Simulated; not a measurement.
Geometry relaxation, with input and output: RbLi$_{3}$ (part 1 of 2)

System: RbLi$_{3}$ (Pm-3m, 4 atoms in the cell).
Method: DFT PBE, scalar-relativistic, plane waves, PAW, no spin polarisation.

The structure was made by swapping elements on the sites of another compound; it need not be a known phase. It belongs to a series of runs on one base structure; here: Cu3Au (L1_2) type (Pm-3m, No. 221).

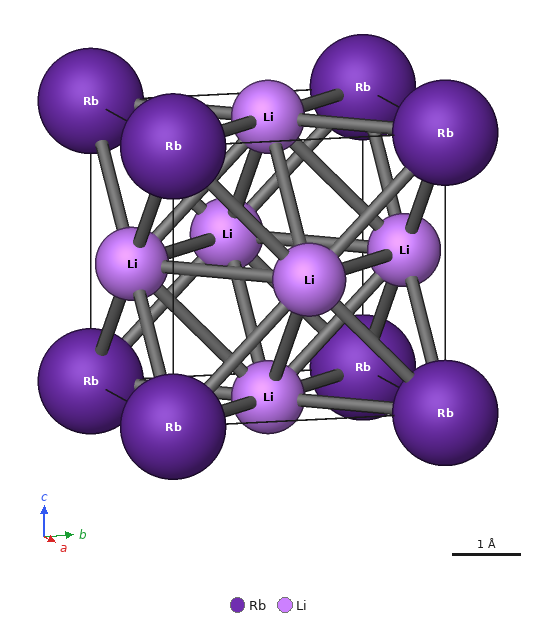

*The structure as given in the input (ball-and-stick view of the cell of the calculation, seen slightly off an axis).*

Results in brief

| quantity | value |
| --- | --- |
| outcome | converged |
| space group (tolerance 0.01 Å) | Pm-3m (221) |
| electrons treated | 18 |
| free energy | −3880.3096 eV |
| Fermi energy | 1.910 eV |
| gap on the k-point mesh | none (metallic) |
| pressure | 0.32 GPa |
| final volume | 139.28 Å³ |
| largest force (length of the vector) at the end | under 0.001 eV/Å |
| final cell | a = 5.184 Å, b = 5.184 Å, c = 5.184 Å, α = 90.00°, β = 90.00°, γ = 90.00° |
| hardware | 1 thread of Arm Neoverse V1, 24 GiB of memory available, shared host |
| wall time | 7.4 s |
| peak memory | 0.33 GiB |

The input
```yaml
crystal:
  lattice:
    - [4.2291749709, 0.0, 0.0]
    - [0.0, 4.2291749709, 0.0]
    - [0.0, 0.0, 4.2291749709]
  atoms:
    - { symbol: Rb, position: [0.0, 0.0, 0.0] }
    - { symbol: Li, position: [0.0, 0.5, 0.5] }
    - { symbol: Li, position: [0.5, 0.0, 0.5] }
    - { symbol: Li, position: [0.5, 0.5, 0.0] }
basis:
  ecutwfc: 420
kpoints:
  mp_grid: { grid: [4, 4, 4] }
hamiltonian:
  xc: pbe
scf:
  occupations: { method: gaussian, width: 0.1 }
  lower_state_search: "off"
output:
  forces: true
  stress: true
  eigenvalues: true
relax:
  adjacent_minimum: "off"
  f_tol: 0.04
  max_steps: 70
  cell: { stress_tol: 0.4 }
```

Launched with:
```bash
dft run input.yaml --threads 1 --pin off --max-ram 2560MiB --backend cpu --events-out ev --progress --plain --runs-dir out
```

What the program printed
```
Engine: dft, aarch64-unknown-linux-gnu
Pseudopotentials: kind: paw
Pseudopotential: Rb, paw, valence charge 9, recommended cutoff 420 eV (normal), Rb.paw
Pseudopotential: Li, paw, valence charge 3, recommended cutoff 420 eV (normal), Li.paw
Functional definition: PBE
  parameter kappa = 0.804
  parameter beta = 0.06672455060314922
  exchange = pbe_x(kappa = kappa, mu = beta*pi^2/3)
  correlation = pbe_c(beta = beta)
Crystal: 4 atoms, lattice volume = 75.643 Å³
Basis set: ecut = 420 eV, 1419 PW (Γ), exchange–correlation on 60×60×60 points (8 copies of the dense FFT grid, shifted against one another)
Bands: 13, of which v1, the nominal top of the filled ones, is band 9 counted from 1 (8 counted from 0)
Symmetry: 48 space group operations
Space group: Pm-3m (ITA 221), of the structure as read, at distance tolerance 4.2e-5 Å
k-points: 10 of 64
Non-local potential: Rb, projectors of the file, l = 0: 3, l = 1: 2, l = 2: 2
Non-local potential: Li, projectors of the file, l = 0: 3, l = 1: 2, l = 2: 1
PAW form: soft (Blöchl's): semilocal exchange-correlation on the pseudo side does not see the compensation charge
PAW one-centre angular grid: Rb, 110 points (default); XC on 64 Gauss nodes
PAW one-centre angular grid: Li, 110 points (default); XC on 64 Gauss nodes
Initial density: superposition of atomic densities (neutral atoms: chi_scale 0, normalization atom), corrected by the library's trained network
Initial wavefunctions: pseudopotential atomic-orbital guess
Functional: x = pbe(κ = 0.804, μ = 0.2195149727645171), c = pbe(β = 0.06672455060314922)
SCF iter   1: F=—  HF=-3878.671800 eV  |F-HF|=—  |Δ(HF+E_count)|=         —  Δρ=1.60e-3  dr2=2.01e-3  ethr=1.77e-3  ⟨swp⟩=6.2  Hψ=784  notcnv=0
preconditioner: auto → Kerker (q_TF=auto, 2.148 Å⁻¹)  [metal: Δε(μ)=0.147 eV  Ē_g=2.995 eV  σ=0.100 eV  W_gap=0.49  n_scr=18 (ndim 8)  ℏωp=8.5 eV  f_vac=0.000  D(μ)=1.05/eV (n_scr^D=6)]
SCF iter   2: F=—  HF=-3878.671081 eV  |F-HF|=—  |Δ(HF+E_count)|=   7.18e-4  Δρ=9.48e-4  dr2=1.09e-3  ethr=1.12e-5  ⟨swp⟩=2.0  Hψ=260  notcnv=0
SCF iter   3: F=—  HF=-3878.670731 eV  |F-HF|=—  |Δ(HF+E_count)|=   3.50e-4  Δρ=2.72e-4  dr2=6.30e-5  ethr=6.06e-6  ⟨swp⟩=2.0  Hψ=151  notcnv=0
SCF iter   4: F=—  HF=-3878.670693 eV  |F-HF|=—  |Δ(HF+E_count)|=   3.84e-5  Δρ=1.11e-4  dr2=7.56e-6  ethr=3.50e-7  ⟨swp⟩=2.2  Hψ=168  notcnv=0
SCF iter   5: F=—  HF=-3878.670694 eV  |F-HF|=—  |Δ(HF+E_count)|=   9.81e-7  Δρ=1.78e-5  dr2=2.23e-7  ethr=4.20e-8  ⟨swp⟩=2.4  Hψ=185  notcnv=0
SCF iter   6: F=-3878.670694 eV  HF=-3878.670694 eV  |F-HF|=2.42e-9  |Δ(HF+E_count)|=   1.35e-7  Δρ=3.55e-6  dr2=1.07e-8  ethr=5.56e-10  ⟨swp⟩=6.3  Hψ=647  notcnv=0
SCF 1 converged in 6 iterations: F = -3878.670694 eV  dr2 = 1.07e-8
  greatest PAW one-centre occupation: 1.000 electrons in one spin orbital (limit 2), on the Li atom at site 1 (counted from 0), in its partial waves of l = 0
relax step   1: F+E_penalty+E_count = -3878.67069369 eV  Δ(F+E_penalty+E_count) = +0.000e0 eV  max|allowed force component| = 4.385e-30 eV/Å  Δτ_max = 0.0000 Å  P = +12.367 GPa  Ω = 75.643 Å³  (6 SCF iters, dr2 threshold 1.00e-7 eV, accepted)
Crystal: 4 atoms, lattice volume = 87.254 Å³
Basis set: ecut = 420 eV, 1743 PW (Γ), exchange–correlation on 60×60×60 points (8 copies of the dense FFT grid, shifted against one another)
Initial density: handed on by an earlier stage of this run
Initial wavefunctions: those handed on with the density
iter 1 solved again at ethr=3.53e-4 eV; its pass at ethr=3.10e-3 eV (dr2=6.35e-2 eV) is discarded
SCF iter   1: F=—  HF=-3879.409157 eV  |F-HF|=—  |Δ(HF+E_count)|=         —  Δρ=4.67e-3  dr2=6.41e-2  ethr=3.53e-4  ⟨swp⟩=1.0  Hψ=940  notcnv=0
preconditioner: auto → Resta (q_TF=auto, 2.097 Å⁻¹)  ε∞=8.8  [insulator: Δε(μ)=0.476 eV  Ē_g=2.849 eV  σ=0.100 eV  W_gap=0.84  n_scr=18 (ndim 8)  ℏωp=8.0 eV  f_vac=0.000  D(μ)=1.63/eV (n_scr^D=6)  ε∞_Penn≈8.8]
SCF iter   2: F=—  HF=-3879.390650 eV  |F-HF|=—  |Δ(HF+E_count)|=   1.85e-2  Δρ=2.77e-3  dr2=2.59e-2  ethr=3.53e-4  ⟨swp⟩=1.0  Hψ=130  notcnv=0
SCF iter   3: F=—  HF=-3879.379594 eV  |F-HF|=—  |Δ(HF+E_count)|=   1.11e-2  Δρ=8.52e-4  dr2=7.45e-4  ethr=1.44e-4  ⟨swp⟩=2.1  Hψ=189  notcnv=0
SCF iter   4: F=—  HF=-3879.379411 eV  |F-HF|=—  |Δ(HF+E_count)|=   1.84e-4  Δρ=1.96e-4  dr2=3.86e-5  ethr=4.14e-6  ⟨swp⟩=2.2  Hψ=186  notcnv=0
SCF iter   5: F=—  HF=-3879.379361 eV  |F-HF|=—  |Δ(HF+E_count)|=   4.95e-5  Δρ=4.33e-5  dr2=1.64e-6  ethr=2.14e-7  ⟨swp⟩=2.0  Hψ=221  notcnv=0
SCF iter   6: F=-3879.379362 eV  HF=-3879.379362 eV  |F-HF|=5.06e-8  |Δ(HF+E_count)|=   4.91e-7  Δρ=1.42e-5  dr2=2.13e-7  ethr=2.22e-9  ⟨swp⟩=7.1  Hψ=666  notcnv=0
SCF 2 converged in 6 iterations: F = -3879.379362 eV  dr2 = 2.13e-7
  greatest PAW one-centre occupation: 1.000 electrons in one spin orbital (limit 2), on the Li atom at site 3 (counted from 0), in its partial waves of l = 0
relax step   2: F+E_penalty+E_count = -3879.37936167 eV  Δ(F+E_penalty+E_count) = -7.087e-1 eV  max|allowed force component| = 1.258e-30 eV/Å  Δτ_max = 0.0000 Å  P = +7.582 GPa  Ω = 87.254 Å³  energy of the carried Pulay correction = -1.832e-4 eV  (6 SCF iters, dr2 threshold 4.00e-7 eV, accepted)
Crystal: 4 atoms, lattice volume = 99.996 Å³
Basis set: ecut = 420 eV, 1935 PW (Γ), exchange–correlation on 60×60×60 points (8 copies of the dense FFT grid, shifted against one another)
iter 1 solved again at ethr=2.48e-4 eV; its pass at ethr=3.10e-3 eV (dr2=4.47e-2 eV) is discarded
SCF iter   1: F=—  HF=-3879.861012 eV  |F-HF|=—  |Δ(HF+E_count)|=         —  Δρ=3.41e-3  dr2=4.51e-2  ethr=2.48e-4  ⟨swp⟩=1.3  Hψ=1002  notcnv=0
preconditioner: auto → Resta (q_TF=auto, 2.050 Å⁻¹)  ε∞=8.3  [insulator: Δε(μ)=0.184 eV  Ē_g=2.740 eV  σ=0.100 eV  W_gap=0.67  n_scr=18 (ndim 8)  ℏωp=7.4 eV  f_vac=0.000  D(μ)=1.37/eV (n_scr^D=6)  ε∞_Penn≈8.3]
SCF iter   2: F=—  HF=-3879.848024 eV  |F-HF|=—  |Δ(HF+E_count)|=   1.30e-2  Δρ=2.10e-3  dr2=1.91e-2  ethr=2.48e-4  ⟨swp⟩=1.0  Hψ=130  notcnv=0
SCF iter   3: F=—  HF=-3879.839850 eV  |F-HF|=—  |Δ(HF+E_count)|=   8.17e-3  Δρ=6.62e-4  dr2=5.03e-4  ethr=1.06e-4  ⟨swp⟩=2.1  Hψ=177  notcnv=0
SCF iter   4: F=—  HF=-3879.839646 eV  |F-HF|=—  |Δ(HF+E_count)|=   2.04e-4  Δρ=1.45e-4  dr2=3.65e-5  ethr=2.80e-6  ⟨swp⟩=2.1  Hψ=213  notcnv=0
SCF iter   5: F=—  HF=-3879.839629 eV  |F-HF|=—  |Δ(HF+E_count)|=   1.73e-5  Δρ=5.83e-5  dr2=3.19e-6  ethr=2.03e-7  ⟨swp⟩=2.0  Hψ=222  notcnv=0
SCF iter   6: F=-3879.839628 eV  HF=-3879.839628 eV  |F-HF|=1.78e-7  |Δ(HF+E_count)|=   5.99e-7  Δρ=1.40e-5  dr2=1.90e-7  ethr=2.22e-9  ⟨swp⟩=7.6  Hψ=737  notcnv=0
SCF 3 converged in 6 iterations: F = -3879.839628 eV  dr2 = 1.90e-7
relax step   3: F+E_penalty+E_count = -3879.83962813 eV  Δ(F+E_penalty+E_count) = -4.603e-1 eV  max|allowed force component| = 1.395e-30 eV/Å  Δτ_max = 0.0000 Å  P = +4.262 GPa  Ω = 99.996 Å³  energy of the carried Pulay correction = -3.567e-4 eV  (6 SCF iters, dr2 threshold 4.00e-7 eV, accepted)
Crystal: 4 atoms, lattice volume = 114.294 Å³
Basis set: ecut = 420 eV, 2205 PW (Γ), exchange–correlation on 60×60×60 points (8 copies of the dense FFT grid, shifted against one another)
iter 1 solved again at ethr=2.41e-4 eV; its pass at ethr=3.10e-3 eV (dr2=4.33e-2 eV) is discarded
SCF iter   1: F=—  HF=-3880.137601 eV  |F-HF|=—  |Δ(HF+E_count)|=         —  Δρ=3.03e-3  dr2=4.36e-2  ethr=2.41e-4  ⟨swp⟩=1.1  Hψ=1022  notcnv=0
preconditioner: auto → Kerker (q_TF=auto, 2.005 Å⁻¹)  [metal: Δε(μ)=0.072 eV  Ē_g=2.641 eV  σ=0.100 eV  W_gap=0.36  n_scr=18 (ndim 8)  ℏωp=6.9 eV  f_vac=0.000  D(μ)=3.35/eV (n_scr^D=26)]
SCF iter   2: F=—  HF=-3880.127947 eV  |F-HF|=—  |Δ(HF+E_count)|=   9.65e-3  Δρ=2.05e-3  dr2=2.29e-2  ethr=2.41e-4  ⟨swp⟩=1.0  Hψ=130  notcnv=0
SCF iter   3: F=—  HF=-3880.118621 eV  |F-HF|=—  |Δ(HF+E_count)|=   9.33e-3  Δρ=6.98e-4  dr2=1.05e-3  ethr=1.27e-4  ⟨swp⟩=2.6  Hψ=181  notcnv=0
SCF iter   4: F=—  HF=-3880.118303 eV  |F-HF|=—  |Δ(HF+E_count)|=   3.18e-4  Δρ=1.62e-4  dr2=4.68e-5  ethr=5.84e-6  ⟨swp⟩=2.6  Hψ=211  notcnv=0
SCF iter   5: F=—  HF=-3880.118389 eV  |F-HF|=—  |Δ(HF+E_count)|=   8.58e-5  Δρ=7.80e-5  dr2=9.73e-6  ethr=2.60e-7  ⟨swp⟩=2.0  Hψ=215  notcnv=0
SCF iter   6: F=—  HF=-3880.118390 eV  |F-HF|=—  |Δ(HF+E_count)|=   1.09e-6  Δρ=2.14e-5  dr2=8.40e-7  ethr=5.40e-8  ⟨swp⟩=2.7  Hψ=226  notcnv=0
SCF iter   7: F=-3880.118390 eV  HF=-3880.118390 eV  |F-HF|=1.51e-8  |Δ(HF+E_count)|=   2.25e-7  Δρ=3.61e-6  dr2=3.06e-8  ethr=2.22e-9  ⟨swp⟩=5.9  Hψ=654  notcnv=0
SCF 4 converged in 7 iterations: F = -3880.118390 eV  dr2 = 3.06e-8
  greatest PAW one-centre occupation: 0.999 electrons in one spin orbital (limit 2), on the Li atom at site 2 (counted from 0), in its partial waves of l = 0
relax step   4: F+E_penalty+E_count = -3880.11838959 eV  Δ(F+E_penalty+E_count) = -2.788e-1 eV  max|allowed force component| = 2.071e-30 eV/Å  Δτ_max = 0.0000 Å  P = +2.205 GPa  Ω = 114.294 Å³  energy of the carried Pulay correction = -5.242e-4 eV  (7 SCF iters, dr2 threshold 4.00e-7 eV, accepted)
Crystal: 4 atoms, lattice volume = 129.895 Å³
Basis set: ecut = 420 eV, 2517 PW (Γ), exchange–correlation on 60×60×60 points (8 copies of the dense FFT grid, shifted against one another)
iter 1 solved again at ethr=1.66e-4 eV; its pass at ethr=3.10e-3 eV (dr2=2.99e-2 eV) is discarded
SCF iter   1: F=—  HF=-3880.270650 eV  |F-HF|=—  |Δ(HF+E_count)|=         —  Δρ=2.24e-3  dr2=3.00e-2  ethr=1.66e-4  ⟨swp⟩=1.1  Hψ=1004  notcnv=0
preconditioner: auto → Resta (q_TF=auto, 1.963 Å⁻¹)  ε∞=7.6  [insulator: Δε(μ)=0.105 eV  Ē_g=2.542 eV  σ=0.100 eV  W_gap=0.51  n_scr=18 (ndim 8)  ℏωp=6.5 eV  f_vac=0.000  D(μ)=3.49/eV (n_scr^D=26)  ε∞_Penn≈7.6]
SCF iter   2: F=—  HF=-3880.262957 eV  |F-HF|=—  |Δ(HF+E_count)|=   7.69e-3  Δρ=1.39e-3  dr2=1.32e-2  ethr=1.66e-4  ⟨swp⟩=1.0  Hψ=130  notcnv=0
preconditioner: auto → Kerker (q_TF=auto, 1.963 Å⁻¹)  [metal: Δε(μ)=0.097 eV  Ē_g=2.549 eV  σ=0.100 eV  W_gap=0.48  n_scr=18 (ndim 8)  ℏωp=6.5 eV  f_vac=0.000  D(μ)=3.60/eV (n_scr^D=26)]
SCF iter   3: F=—  HF=-3880.257564 eV  |F-HF|=—  |Δ(HF+E_count)|=   5.39e-3  Δρ=4.20e-4  dr2=3.04e-4  ethr=7.32e-5  ⟨swp⟩=2.4  Hψ=170  notcnv=0
SCF iter   4: F=—  HF=-3880.257674 eV  |F-HF|=—  |Δ(HF+E_count)|=   1.09e-4  Δρ=1.03e-4  dr2=2.08e-5  ethr=1.69e-6  ⟨swp⟩=2.1  Hψ=218  notcnv=0
SCF iter   5: F=—  HF=-3880.257668 eV  |F-HF|=—  |Δ(HF+E_count)|=   5.57e-6  Δρ=4.57e-5  dr2=3.58e-6  ethr=1.15e-7  ⟨swp⟩=2.0  Hψ=213  notcnv=0
SCF iter   6: F=-3880.257668 eV  HF=-3880.257669 eV  |F-HF|=1.24e-7  |Δ(HF+E_count)|=   5.40e-7  Δρ=1.34e-5  dr2=3.85e-7  ethr=2.22e-9  ⟨swp⟩=5.1  Hψ=791  notcnv=0
SCF 5 converged in 6 iterations: F = -3880.257668 eV  dr2 = 3.85e-7
  greatest PAW one-centre occupation: 0.999 electrons in one spin orbital (limit 2), on the Li atom at site 1 (counted from 0), in its partial waves of l = 0
relax step   5: F+E_penalty+E_count = -3880.25766840 eV  Δ(F+E_penalty+E_count) = -1.393e-1 eV  max|allowed force component| = 4.540e-30 eV/Å  Δτ_max = 0.0000 Å  P = +0.730 GPa  Ω = 129.895 Å³  energy of the carried Pulay correction = -6.812e-4 eV  (6 SCF iters, dr2 threshold 4.00e-7 eV, accepted)
Crystal: 4 atoms, lattice volume = 139.279 Å³
Basis set: ecut = 420 eV, 2777 PW (Γ), exchange–correlation on 60×60×60 points (8 copies of the dense FFT grid, shifted against one another)
iter 1 solved again at ethr=2.80e-5 eV; its pass at ethr=3.10e-3 eV (dr2=5.05e-3 eV) is discarded
```
